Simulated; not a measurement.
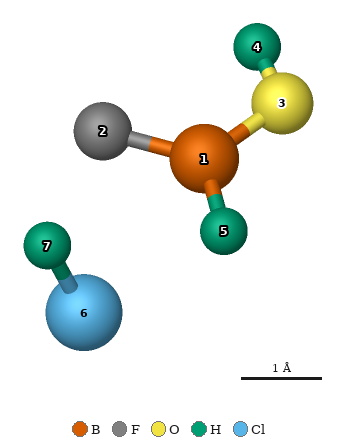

Fig. 1: The structure as given in the input (ball-and-stick view, seen at a tilt; atoms are numbered from 1 in the order of the input).

**Nudged elastic band of BH3ClOF**

- system: BH3ClOF
- method: RKS PBE0-D4/def2-SVP

It belongs to a series of runs on one base structure; here: band between the two ends. Figures and captions count atoms from 1; the log counts them from 0 in places.

Output:
```
Engine: dft, aarch64-unknown-linux-gnu
Functional definition: PBE0
  parameter a = 0.25
  parameter kappa = 0.804
  parameter beta = 0.06672455060314922
  exchange = (1 - a)*pbe_x(kappa = kappa, mu = beta*pi^2/3) + a*exact_x
  correlation = pbe_c(beta = beta)
781 factors; integrals over basis functions are off by at most 4.9e-4 eV
mean field evaluation 1: about -17993.4009 eV, gradient 4.5e1 eV
mean field evaluation 2: about -17989.9113 eV, gradient 6.3e1 eV
mean field evaluation 4: about -17996.7101 eV, gradient 2.2e0 eV
mean field evaluation 8: about -17996.7595 eV, gradient 4.7e-2 eV
mean field -17996.75954826 eV, -661.3687147569 hartree, gradient 3.0e-5 eV, S^2 0.000000; 0 other end points of the search recorded, 0 dependent functions left out
the calculation of the forces begins
reference -17996.75957011 eV, -661.3687155598 hartree; 21, 21 occupied and 54, 54 virtual orbitals, 781 factors
783 factors; integrals over basis functions are off by at most 1.3e-3 eV
mean field evaluation 16: about -17992.1730 eV, gradient 4.9e1 eV
mean field -17996.15959451 eV, -661.3466668630 hartree, gradient 7.0e-6 eV, S^2 0.000000; 0 other end points of the search recorded, 0 dependent functions left out
[... from here on the field's lines of each further geometry are left out, up to the last ...]
NEB iter   1: max|band force component| = 1.091e1 eV/Å  barrier→ = 2.2171 eV  barrier← = 1.6294 eV  Δτ_max = 0.2000 Å  (204 SCF iters)
NEB iter   2: max|band force component| = 1.745e0 eV/Å  barrier→ = 1.5066 eV  barrier← = 0.9189 eV  Δτ_max = 0.2000 Å  (181 SCF iters)
NEB iter   3: max|band force component| = 9.383e-1 eV/Å  barrier→ = 1.3937 eV  barrier← = 0.8060 eV  Δτ_max = 0.1038 Å  (172 SCF iters)
NEB iter   4: max|band force component| = 8.608e-1 eV/Å  barrier→ = 1.3625 eV  barrier← = 0.7748 eV  Δτ_max = 0.0462 Å  (174 SCF iters)
NEB iter   5: max|band force component| = 4.441e-1 eV/Å  barrier→ = 1.3595 eV  barrier← = 0.7718 eV  Δτ_max = 0.0488 Å  (180 SCF iters)
NEB iter   6: max|band force component| = 3.022e-1 eV/Å  barrier→ = 1.3550 eV  barrier← = 0.7673 eV  Δτ_max = 0.0387 Å  (180 SCF iters)
NEB iter   7: max|band force component| = 2.639e-1 eV/Å  barrier→ = 1.3464 eV  barrier← = 0.7587 eV  Δτ_max = 0.2000 Å  (174 SCF iters)
NEB iter   8: max|band force component| = 1.147e0 eV/Å  barrier→ = 1.2857 eV  barrier← = 0.6980 eV  Δτ_max = 0.0999 Å  (181 SCF iters)
NEB iter   9: max|band force component| = 5.095e-1 eV/Å  barrier→ = 1.2097 eV  barrier← = 0.6220 eV  Δτ_max = 0.1979 Å  (175 SCF iters)
NEB iter  10: max|band force component| = 3.745e0 eV/Å  barrier→ = 1.2768 eV  barrier← = 0.6891 eV  Δτ_max = 0.0998 Å  (183 SCF iters)
NEB iter  11: max|band force component| = 6.936e-1 eV/Å  barrier→ = 1.2097 eV  barrier← = 0.6219 eV  Δτ_max = 0.1981 Å  (174 SCF iters)
NEB iter  12: max|band force component| = 5.007e0 eV/Å  barrier→ = 1.1910 eV  barrier← = 0.6032 eV  Δτ_max = 0.1000 Å  (184 SCF iters)
NEB iter  13: max|band force component| = 1.005e0 eV/Å  barrier→ = 0.9829 eV  barrier← = 0.3951 eV  Δτ_max = 0.2000 Å  (172 SCF iters)
NEB iter  14: max|band force component| = 2.513e0 eV/Å  barrier→ = 1.1115 eV  barrier← = 0.5238 eV  Δτ_max = 0.0996 Å  (184 SCF iters)
NEB iter  15: max|band force component| = 8.598e-1 eV/Å  barrier→ = 1.1623 eV  barrier← = 0.5745 eV  Δτ_max = 0.1987 Å  (173 SCF iters)
NEB iter  16: max|band force component| = 1.289e0 eV/Å  barrier→ = 1.3439 eV  barrier← = 0.7562 eV  Δτ_max = 0.1000 Å  (176 SCF iters)
NEB iter  17: max|band force component| = 1.366e0 eV/Å  barrier→ = 1.2785 eV  barrier← = 0.6907 eV  Δτ_max = 0.0500 Å  (173 SCF iters)
NEB iter  18: max|band force component| = 9.855e-1 eV/Å  barrier→ = 1.1473 eV  barrier← = 0.5596 eV  Δτ_max = 0.0502 Å  (177 SCF iters)
NEB iter  19: max|band force component| = 5.966e-1 eV/Å  barrier→ = 1.0501 eV  barrier← = 0.4623 eV  Δτ_max = 0.0499 Å  (174 SCF iters)
NEB iter  20: max|band force component| = 3.751e-1 eV/Å  barrier→ = 0.9720 eV  barrier← = 0.3843 eV  Δτ_max = 0.0503 Å  (179 SCF iters)
NEB iter  21: max|band force component| = 2.764e-1 eV/Å  barrier→ = 0.9906 eV  barrier← = 0.4028 eV  Δτ_max = 0.0500 Å  (177 SCF iters)
NEB iter  22: max|band force component| = 2.513e-1 eV/Å  barrier→ = 0.9960 eV  barrier← = 0.4083 eV  Δτ_max = 0.0503 Å  (178 SCF iters)
NEB iter  23: max|band force component| = 1.550e-1 eV/Å  barrier→ = 0.9896 eV  barrier← = 0.4019 eV  Δτ_max = 0.0501 Å  (178 SCF iters)
NEB iter  24: max|band force component| = 1.395e-1 eV/Å  barrier→ = 0.9723 eV  barrier← = 0.3846 eV  Δτ_max = 0.0502 Å  (176 SCF iters)
NEB iter  25: max|band force component| = 1.545e-1 eV/Å  barrier→ = 0.9587 eV  barrier← = 0.3710 eV  Δτ_max = 0.0250 Å  (172 SCF iters)
NEB iter  26: max|band force component| = 8.293e-2 eV/Å  barrier→ = 0.9509 eV  barrier← = 0.3631 eV  Δτ_max = 0.0250 Å  (167 SCF iters)
NEB iter  27: max|band force component| = 1.539e-1 eV/Å  barrier→ = 0.9406 eV  barrier← = 0.3529 eV  Δτ_max = 0.0126 Å  (181 SCF iters)
NEB iter  28: max|band force component| = 8.207e-2 eV/Å  barrier→ = 0.9373 eV  barrier← = 0.3495 eV  Δτ_max = 0.0125 Å  (153 SCF iters)
NEB iter  29: max|band force component| = 9.234e-2 eV/Å  barrier→ = 0.9335 eV  barrier← = 0.3458 eV  Δτ_max = 0.0063 Å  (158 SCF iters)
NEB iter  30: max|band force component| = 7.245e-2 eV/Å  barrier→ = 0.9332 eV  barrier← = 0.3455 eV  Δτ_max = 0.0063 Å  (142 SCF iters)
NEB iter  31: max|band force component| = 5.005e-2 eV/Å  barrier→ = 0.9328 eV  barrier← = 0.3451 eV  Δτ_max = 0.0063 Å  (137 SCF iters)
the calculation of the forces begins
reference -17996.08370987 eV, -661.3438781542 hartree; 21, 21 occupied and 54, 54 virtual orbitals, 784 factors
783 factors; integrals over basis functions are off by at most 1.3e-3 eV
mean field -17995.81240763 eV, -661.3339079806 hartree, gradient 2.3e-5 eV, S^2 0.000000; 1 other end points of the search recorded, 0 dependent functions left out
the calculation of the forces begins
reference -17995.81242723 eV, -661.3339087008 hartree; 21, 21 occupied and 54, 54 virtual orbitals, 783 factors
NEB iter  32: max|band force component| = 3.014e-2 eV/Å  barrier→ = 0.9342 eV  barrier← = 0.3465 eV  Δτ_max = 0.0000 Å  (298 SCF iters)
```

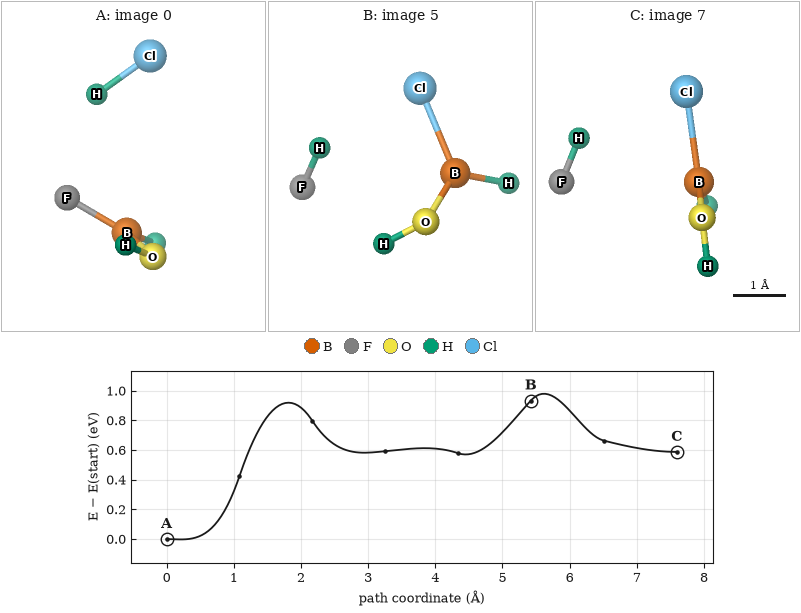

Fig. 2: Images of the last band (counted from 0; ball-and-stick, seen at a tilt) above the energy along the path; the line is a cubic interpolation that uses the forces. The highest image is number 5, 0.934 eV above the start and 0.347 eV above the end; the end lies 0.588 eV above the start. The path is 7.60 Å long. The band converged in 32 iterations.

```
Total energy: -17995.89799130 eV, -661.3370531225 hartree
Atom 0 at    -0.152636     0.562045    -0.649489 Å, force    -0.050087    -0.072430    -0.105187 eV/Å
Atom 1 at     0.647972    -0.290668     2.135181 Å, force     0.188582    -0.054772    -0.059725 eV/Å
Atom 2 at     0.918309    -0.236046    -0.621610 Å, force    -0.217624    -0.221590    -0.190452 eV/Å
Atom 3 at     1.066048    -0.845054     0.108881 Å, force     0.188424     0.324927     0.407714 eV/Å
Atom 4 at    -1.039650     0.392821    -1.440364 Å, force    -0.077585     0.181514    -0.167825 eV/Å
Atom 5 at    -0.334484     1.980542     0.433467 Å, force     0.126165    -0.113119     0.034255 eV/Å
Atom 6 at     0.753138     0.598761     1.875634 Å, force    -0.157875    -0.044532     0.081220 eV/Å
Dipole moment:     0.079483    -0.017615     0.011969 e Å
this run last wrote the band of iteration 32 to [file]
```

The last band as extended XYZ (Å, eV, eV/Å):
```
7
Properties=species:S:1:pos:R:3:forces:R:3 image=0 energy=-17996.83221
B    -0.0858   -0.3747   -0.1662    0.0083  -0.0044  -0.0103
F     0.0912   -0.4001    1.1658   -0.0004  -0.0008   0.0017
O     0.9565   -0.5779   -0.9793    0.0017   0.0002   0.0136
H     1.7890   -0.7122   -0.5093   -0.0060   0.0035  -0.0047
H    -1.1856   -0.1928   -0.6122   -0.0054   0.0011   0.0002
Cl    0.2299    2.7931    1.2106    0.0021   0.0068  -0.0033
H     0.0635    1.6269    1.7323   -0.0004  -0.0065   0.0029
7
Properties=species:S:1:pos:R:3:forces:R:3 image=1 energy=-17996.40704
B    -0.0905   -0.1762   -0.0226   -0.1980  -0.6950   0.2897
F    -0.0505   -0.4315    1.3382    0.2497  -0.3127  -0.5596
O     0.9520   -0.4066   -0.8306   -0.0533   0.1547  -0.1425
H     1.8442   -0.3033   -0.4885   -0.0544  -0.2278   0.2756
H    -1.1823    0.0234   -0.4691   -0.0840  -0.0455  -0.1709
Cl    0.3965    2.1927    0.7308   -0.1826   0.3028   0.6214
H    -0.0108    1.2639    1.5834    0.3228   0.8236  -0.3138
7
Properties=species:S:1:pos:R:3:forces:R:3 image=2 energy=-17996.03476
B     0.0319    0.2854   -0.2106   -0.0003   0.2288  -0.3176
F    -0.1883   -0.2465    1.7117    0.0423   0.0522   0.5619
O     0.9771   -0.4864   -0.7612   -0.0098  -0.0097  -0.0142
H     1.8691   -0.1264   -0.7047   -0.0272  -0.0018   0.0535
H    -1.1352    0.0527   -0.3371    0.0034   0.0890  -0.3528
Cl    0.5050    1.9900    0.3395   -0.0839  -0.1024  -0.2139
H    -0.2008    0.6936    1.8042    0.0755  -0.2560   0.2832
7
Properties=species:S:1:pos:R:3:forces:R:3 image=3 energy=-17996.23959
B    -0.0644    0.4041   -0.5612    0.0086  -0.0177  -0.0061
F     0.0255   -0.3112    2.3323   -0.0093   0.0010  -0.0349
O     0.8995   -0.4579   -0.8762   -0.0022   0.0118   0.0160
H     1.7783   -0.2032   -0.5694    0.0020   0.0004  -0.0109
H    -1.2017    0.1966   -0.8793    0.0017  -0.0066   0.0388
Cl    0.3250    1.9447    0.2700    0.0114   0.0037   0.0111
H     0.0966    0.5893    2.1255   -0.0122   0.0074  -0.0140
7
Properties=species:S:1:pos:R:3:forces:R:3 image=4 energy=-17996.25300
B    -0.1908    0.4791   -0.6919    0.0059   0.0144   0.0052
F     0.7055   -0.3376    2.2469   -0.0027   0.0042  -0.0263
O     0.7242   -0.4847   -0.7176    0.0389   0.0548   0.0182
H     1.4666   -0.3242   -0.1174   -0.0790  -0.1017   0.0507
H    -1.2100    0.3884   -1.3205    0.0369   0.0018  -0.0271
Cl    0.0819    1.9594    0.2791   -0.0878   0.0051   0.0352
H     0.2813    0.4820    2.1631    0.0878   0.0214  -0.0559
7
Properties=species:S:1:pos:R:3:forces:R:3 image=5 energy=-17995.89797
B    -0.1526    0.5620   -0.6495   -0.0501  -0.0724  -0.1052
F     0.6480   -0.2907    2.1352    0.1886  -0.0548  -0.0597
O     0.9183   -0.2360   -0.6216   -0.2176  -0.2216  -0.1905
H     1.0660   -0.8451    0.1089    0.1884   0.3249   0.4077
H    -1.0396    0.3928   -1.4404   -0.0776   0.1815  -0.1678
Cl   -0.3345    1.9805    0.4335    0.1262  -0.1131   0.0343
H     0.7531    0.5988    1.8756   -0.1579  -0.0445   0.0812
7
Properties=species:S:1:pos:R:3:forces:R:3 image=6 energy=-17996.16812
B    -0.0242    0.5493   -0.5502   -0.0148  -0.0029   0.0380
F     0.2317   -0.1835    2.3510   -0.0334   0.0130   0.0259
O     1.1317   -0.0824   -0.3303    0.0385   0.0232   0.0298
H     1.1370   -1.0031   -0.6095    0.0077  -0.0215  -0.1104
H    -0.9378    0.1121   -1.2006   -0.0049  -0.0299   0.0372
Cl   -0.1947    2.1487    0.1893    0.0234   0.0221  -0.0305
H     0.5149    0.6213    1.9920   -0.0166  -0.0041   0.0101
7
Properties=species:S:1:pos:R:3:forces:R:3 image=7 energy=-17996.24448
B     0.1179    0.4646   -0.4035    0.0008  -0.0001   0.0031
F    -0.0228   -0.1182    2.2239   -0.0004  -0.0011   0.0001
O     1.3155   -0.0612   -0.6697   -0.0010  -0.0025  -0.0010
H     1.2625   -0.9751   -0.9701    0.0026   0.0007  -0.0010
H    -0.9329   -0.0851   -0.6000   -0.0019   0.0000  -0.0006
Cl    0.0957    2.1423    0.1980   -0.0001   0.0019  -0.0007
H     0.0230    0.7952    2.0632    0.0001   0.0010   0.0001
```

The run was set up as follows.

The input:
```yaml
crystal:
  periodic: [false, false, false]
  atoms:
    - { symbol: B, position_ang: [-0.085829, -0.374658, -0.166209] }
    - { symbol: F, position_ang: [0.091217, -0.400089, 1.165793] }
    - { symbol: O, position_ang: [0.956462, -0.577859, -0.97932] }
    - { symbol: H, position_ang: [1.789044, -0.712185, -0.509336] }
    - { symbol: H, position_ang: [-1.185582, -0.192844, -0.612178] }
    - { symbol: Cl, position_ang: [0.229912, 2.793094, 1.210618] }
    - { symbol: H, position_ang: [0.063474, 1.626941, 1.732333] }
basis:
  gaussian: { orbitals: def2-SVP }
hamiltonian:
  xc: pbe0
  dispersion: d4
neb:
  order_check: false
  images: 6
  f_tol: 0.05
  max_iterations: 60
  climbing: false
  final_atoms:
    - { symbol: B, position_ang: [0.11787843, 0.46459509, -0.40348939] }
    - { symbol: F, position_ang: [-0.02281761, -0.11822561, 2.22385569] }
    - { symbol: O, position_ang: [1.31545281, -0.06121678, -0.66970972] }
    - { symbol: H, position_ang: [1.26248959, -0.97510239, -0.97009458] }
    - { symbol: H, position_ang: [-0.93294993, -0.08512765, -0.60004313] }
    - { symbol: Cl, position_ang: [0.09569398, 2.14230773, 0.19795659] }
    - { symbol: H, position_ang: [0.02295072, 0.79516961, 2.06322554] }
  initial_path:
    images:
      - { positions_ang: [[-0.085829, -0.374658, -0.166209], [0.091217, -0.400089, 1.165793], [0.956462, -0.577859, -0.97932], [1.789044, -0.712185, -0.509336], [-1.185582, -0.192844, -0.612178], [0.229912, 2.793094, 1.210618], [0.063474, 1.626941, 1.732333]] }
      - { positions_ang: [[-0.06188172, -0.26880864, -0.1166972], [0.06738459, -0.27850953, 1.31179233], [1.03030704, -0.41809419, -0.90092532], [1.70998876, -0.78689434, -0.60514595], [-1.14284206, -0.14147713, -0.60349425], [0.19334103, 2.58218548, 1.05077205], [0.06240035, 1.47399836, 1.70539934]] }
      - { positions_ang: [[-0.03793443, -0.16295928, -0.0671854], [0.04355218, -0.15693007, 1.45779166], [1.10415208, -0.25832938, -0.82253063], [1.63093352, -0.86160368, -0.7009559], [-1.10010212, -0.09011027, -0.5948105], [0.15677006, 2.37127696, 0.89092609], [0.06132671, 1.32105573, 1.67846569]] }
      - { positions_ang: [[-0.01398715, -0.05710993, -0.0176736], [0.01971977, -0.0353506, 1.60379099], [1.17799712, -0.09856457, -0.74413595], [1.55187828, -0.93631302, -0.79676585], [-1.05736217, -0.0387434, -0.58612676], [0.12019909, 2.16036843, 0.73108014], [0.06025306, 1.16811309, 1.65153203]] }
      - { positions_ang: [[0.01511391, 0.06278337, -0.0515708], [0.00342911, 0.0049156, 1.75494281], [1.22928152, -0.02475854, -0.69990591], [1.47665622, -0.97387265, -0.8625885], [-1.02127188, -0.02335535, -0.5843932], [0.10102509, 2.06739897, 0.58641422], [0.05446402, 1.0492886, 1.69880239]] }
      - { positions_ang: [[0.04936875, 0.19672061, -0.168877], [-0.0053198, -0.03613147, 1.9112471], [1.25800528, -0.03691129, -0.68984051], [1.40526734, -0.97428256, -0.89842386], [-0.99183123, -0.04394612, -0.58960984], [0.09924805, 2.09236856, 0.45692835], [0.04395959, 0.96458227, 1.82027677]] }
      - { positions_ang: [[0.08362359, 0.33065785, -0.2861832], [-0.0140687, -0.07717854, 2.06755139], [1.28672905, -0.04906403, -0.67977512], [1.33387847, -0.97469248, -0.93425922], [-0.96239058, -0.06453688, -0.59482648], [0.09747102, 2.11733814, 0.32744247], [0.03345515, 0.87987594, 1.94175115]] }
      - { positions_ang: [[0.11787843, 0.46459509, -0.40348939], [-0.02281761, -0.11822561, 2.22385569], [1.31545281, -0.06121678, -0.66970972], [1.26248959, -0.97510239, -0.97009458], [-0.93294993, -0.08512765, -0.60004313], [0.09569398, 2.14230773, 0.19795659], [0.02295072, 0.79516961, 2.06322554]] }
```

Launch command:
```bash
dft run input.yaml --threads 1 --pin off --max-ram 2048MiB --backend cpu --events-out ev --progress --plain --runs-dir out
```

Results in brief:

| quantity | value |
| --- | --- |
| outcome | converged |
| highest image above the start | 0.934 eV |
| highest image above the end | 0.346 eV |
| hardware | 1 thread of Arm Neoverse V2, 24 GiB of memory available, shared host |
| wall time | 6 min |
| peak memory | 0.16 GiB |

Notes:

Whether the highest image is a saddle point, and of what order, was not checked.
